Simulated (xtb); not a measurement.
## Frequency calculation of CH$_{8}$ClNSi$_{2}$ (part 1 of 2)

System: CH$_{8}$ClNSi$_{2}$, SMILES CN([SiH3])[SiH2]Cl.
Method: GFN2-xTB (xtb 6.7.1 later snapshot).

The geometry was optimised with GFN2-xTB.

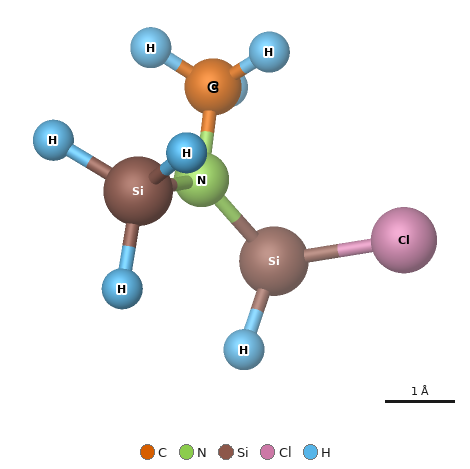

Fig. 1: The input geometry (ball-and-stick view, seen at a tilt).

**Summary**

```json
{"quantity": "outcome", "value": "converged"}
{"quantity": "electrons treated", "value": "32"}
{"quantity": "total energy", "value": "−17.247205 hartree"}
{"quantity": "dispersion energy", "value": "−0.010649 hartree"}
{"quantity": "basis functions", "value": "46"}
{"quantity": "HOMO", "value": "−10.22 eV"}
{"quantity": "LUMO", "value": "−5.48 eV"}
{"quantity": "zero-point energy", "value": "0.085357 hartree"}
{"quantity": "dipole moment", "value": "1.88 D"}
{"quantity": "wavenumbers, lowest and highest", "value": "33 and 2997 cm⁻¹"}
{"quantity": "hardware", "value": "1 thread of Arm Neoverse V1, 24 GiB of memory available, shared host"}
{"quantity": "wall time", "value": "4.1 s"}
{"quantity": "peak memory", "value": "0.076 GiB"}
```

**Input file (geom.xyz)**
```
13
start
C     -1.46599     0.21336    -0.06249
N     -0.04396    -0.05602    -0.18223
Si     0.48006    -1.62472     0.35850
Si     0.98186     1.31267    -0.43411
Cl     1.02793     2.50069     1.19346
H     -2.03668    -0.68744    -0.28444
H     -1.76575     0.99351    -0.76241
H     -1.72737     0.54322     0.94718
H     -0.40106    -2.58926    -0.30430
H      1.86824    -1.75674    -0.06649
H      0.35477    -1.76048     1.81507
H      2.32238     0.81771    -0.69224
H      0.40577     2.09350    -1.52552
```

Launch command:
```bash
xtb geom.xyz --raman --hess --ptb > run.log 2> xtb.err
```

**Output**
```
* xtb version 6.7.1
   ID    Z sym.   atoms
    1    6 C      1
    2    7 N      2
    3   14 Si     3, 4
    4   17 Cl     5
    5    1 H      6-13

           -------------------------------------------------
          |                Calculation Setup                |
           -------------------------------------------------

          program call               : xtb geom.xyz --raman --hess --ptb
          coordinate file            : geom.xyz
          omp threads                :                     1

           -------------------------------------------------
          |                 G F N 2 - x T B                 |
           -------------------------------------------------

      * Hamiltonian:
        H0-scaling (s, p, d)           1.850000    2.230000    2.230000
        zeta-weighting                 0.500000
      * Dispersion:
        s8                             2.700000
        a1                             0.520000
        a2                             5.000000
        s9                             5.000000
      * Repulsion:
        kExp                           1.500000    1.000000
        rExp                           1.000000
      * Coulomb:
        alpha                          2.000000
        third order                    shell-resolved
        anisotropic                    true
        a3                             3.000000
        a5                             4.000000
        cn-shift                       1.200000
        cn-exp                         4.000000
        max-rad                        5.000000

          ...................................................
          :                      SETUP                      :
          :.................................................:
          :  # basis functions                  46          :
          :  # atomic orbitals                  43          :
          :  # shells                           21          :
          :  # electrons                        32          :
          :  max. iterations                   250          :
          :  Hamiltonian                  GFN2-xTB          :
          :  restarted?                      false          :
          :  GBSA solvation                  false          :
          :  PC potential                    false          :
          :  electronic temp.          300.0000000     K    :
          :  accuracy                    1.0000000          :
          :  -> integral cutoff          0.2500000E+02      :
          :  -> integral neglect         0.1000000E-07      :
          :  -> SCF convergence          0.1000000E-05 Eh   :
          :  -> wf. convergence          0.1000000E-03 e    :
          :  Broyden damping             0.4000000          :
          :  net charge                          0          :
          :  unpaired electrons                  0          :
          ...................................................

 iter      E             dE          RMSdq      gap      omega  full diag
   1    -17.2526187 -0.172526E+02  0.634E+00    5.33       0.0  T
   2    -17.3856295 -0.133011E+00  0.368E+00    4.55       1.0  T
   3    -17.3892656 -0.363615E-02  0.249E+00    4.85       1.0  T
   4    -17.3882532  0.101246E-02  0.108E+00    4.58       1.0  T
   5    -17.3919122 -0.365899E-02  0.418E-01    4.76       1.0  T
   6    -17.3921908 -0.278641E-03  0.197E-01    4.75       1.0  T
   7    -17.3922250 -0.341637E-04  0.121E-01    4.73       1.0  T
   8    -17.3922543 -0.293311E-04  0.640E-02    4.75       1.0  T
   9    -17.3922685 -0.141782E-04  0.415E-02    4.74       1.0  T
  10    -17.3922783 -0.986564E-05  0.119E-02    4.74       2.3  T
  11    -17.3922788 -0.439125E-06  0.789E-03    4.75       3.5  T
  12    -17.3922788 -0.588939E-07  0.303E-03    4.75       9.2  T
  13    -17.3922788 -0.676669E-08  0.918E-04    4.75      30.2  T
  14    -17.3922788 -0.882949E-09  0.507E-04    4.75      54.7  T

   *** convergence criteria satisfied after 14 iterations ***

         #    Occupation            Energy/Eh            Energy/eV
      -------------------------------------------------------------
         1        2.0000           -1.0503203             -28.5807
       ...           ...                  ...                  ...
        10        2.0000           -0.4519324             -12.2977
        11        2.0000           -0.4386107             -11.9352
        12        2.0000           -0.4349029             -11.8343
        13        2.0000           -0.4313103             -11.7366
        14        2.0000           -0.4230327             -11.5113
        15        2.0000           -0.4213141             -11.4645
        16        2.0000           -0.3756561             -10.2221 (HOMO)
        17                         -0.2012633              -5.4767 (LUMO)
        18                         -0.1860257              -5.0620
        19                         -0.1738496              -4.7307
        20                         -0.1675422              -4.5591
        21                         -0.1604427              -4.3659
       ...                                ...                  ...
        43                          0.8537682              23.2322
      -------------------------------------------------------------
                  HL-Gap            0.1743928 Eh            4.7455 eV
             Fermi-level           -0.2884597 Eh           -7.8494 eV

 SCC (total)                   0 d,  0 h,  0 min,  0.010 sec
 SCC setup                      ...        0 min,  0.000 sec (  0.834%)
 Dispersion                     ...        0 min,  0.000 sec (  0.473%)
 classical contributions        ...        0 min,  0.000 sec (  0.108%)
 integral evaluation            ...        0 min,  0.001 sec ( 12.399%)
 iterations                     ...        0 min,  0.006 sec ( 61.200%)
 molecular gradient             ...        0 min,  0.002 sec ( 24.104%)
 printout                       ...        0 min,  0.000 sec (  0.734%)

         :::::::::::::::::::::::::::::::::::::::::::::::::::::
         ::                     SUMMARY                     ::
         :::::::::::::::::::::::::::::::::::::::::::::::::::::
         :: total energy             -17.247204988473 Eh    ::
         :: gradient norm              0.000065087391 Eh/a0 ::
         :: HOMO-LUMO gap              4.745469640891 eV    ::
         ::.................................................::
         :: SCC energy               -17.392253207640 Eh    ::
         :: -> isotropic ES            0.042623466414 Eh    ::
         :: -> anisotropic ES          0.003835513515 Eh    ::
         :: -> anisotropic XC          0.003705185673 Eh    ::
         :: -> dispersion             -0.010649239256 Eh    ::
         :: repulsion energy           0.145048219166 Eh    ::
         :: add. restraining           0.000000000000 Eh    ::
         :: total charge              -0.000000000000 e     ::
         :::::::::::::::::::::::::::::::::::::::::::::::::::::

           -------------------------------------------------
          |                Numerical Hessian                |
           -------------------------------------------------
step length          :   0.00500
SCC accuracy         :   0.30000
Hessian scale factor :   1.00000
frozen atoms in %    :   0.00000    0
RMS gradient         :   0.00006
estimated CPU  time      0.01 min
Hessian matrix computed using GFN2-xTB.

           -------------------------------------------------
          |                      P T B                      |
           -------------------------------------------------

                              @@@ @

Calculating vibrational intensities using PTB ...
estimated CPU  time      0.06 min
... done.

writing file <hessian>, containing the non-mass-weighted Hessian matrix in atomic units (Eₕ/Bohr²).

 projected vibrational frequencies (cm⁻¹)
eigval :       -0.00    -0.00     0.00     0.00     0.00     0.00
eigval :       33.35    79.06   122.32   129.41   237.24   261.47
eigval :      327.81   481.47   501.81   566.17   575.31   590.13
eigval :      637.58   722.44   751.40   763.85   793.81   815.15
eigval :      948.71  1098.25  1149.74  1180.51  1430.24  1496.18
eigval :     1504.48  2205.98  2238.81  2268.82  2298.21  2345.80
eigval :     2929.04  2985.39  2997.39
           -------------------------------------------------
          |                Property Printout                |
           -------------------------------------------------

    * Orbital Energies and Occupations

         #    Occupation            Energy/Eh            Energy/eV
      -------------------------------------------------------------
         1        2.0000           -1.0503211             -28.5807
       ...           ...                  ...                  ...
         4        2.0000           -0.6187904             -16.8381
         5        2.0000           -0.5517758             -15.0146
         6        2.0000           -0.5041959             -13.7199
         7        2.0000           -0.5005506             -13.6207
         8        2.0000           -0.4804859             -13.0747
         9        2.0000           -0.4556029             -12.3976
        10        2.0000           -0.4519328             -12.2977
        11        2.0000           -0.4386110             -11.9352
        12        2.0000           -0.4349019             -11.8343
        13        2.0000           -0.4313090             -11.7365
        14        2.0000           -0.4230333             -11.5113
        15        2.0000           -0.4213147             -11.4646
        16        2.0000           -0.3756574             -10.2222 (HOMO)
        17                         -0.2012621              -5.4766 (LUMO)
        18                         -0.1860259              -5.0620
        19                         -0.1738471              -4.7306
        20                         -0.1675411              -4.5590
        21                         -0.1604416              -4.3658
        22                         -0.1411083              -3.8398
        23                         -0.0748747              -2.0374
        24                         -0.0632851              -1.7221
        25                         -0.0296502              -0.8068
        26                         -0.0144033              -0.3919
        27                          0.0102613               0.2792
       ...                                ...                  ...
        43                          0.8537680              23.2322
      -------------------------------------------------------------
                  HL-Gap            0.1743954 Eh            4.7455 eV
             Fermi-level           -0.2884597 Eh           -7.8494 eV

     #   Z          covCN         q      C6AA      α(0)
     1   6          3.815    -0.016    20.843     6.498
     2   7          2.547    -0.387    30.047     8.141
     3  14          3.757     0.495    97.079    18.857
     4  14          3.647     0.533    96.746    18.859
     5  17          0.804    -0.243   106.745    15.805
     6   1          0.925     0.027     2.632     2.537
     7   1          0.925     0.026     2.644     2.543
     8   1          0.924     0.020     2.737     2.587
     9   1          0.918    -0.098     5.487     3.664
    10   1          0.920    -0.105     5.756     3.752
    11   1          0.917    -0.091     5.267     3.590
    12   1          0.921    -0.084     5.043     3.512
    13   1          0.919    -0.075     4.769     3.415

 Mol. C6AA /au·bohr⁶  :       3140.069753
 Mol. C8AA /au·bohr⁸  :     114109.498209
 Mol. α(0) /au        :         93.759769

Wiberg/Mayer (AO) data.
largest (>0.10) Wiberg bond orders for each atom

 ---------------------------------------------------------------------------
     #   Z sym  total        # sym  WBO       # sym  WBO       # sym  WBO
```
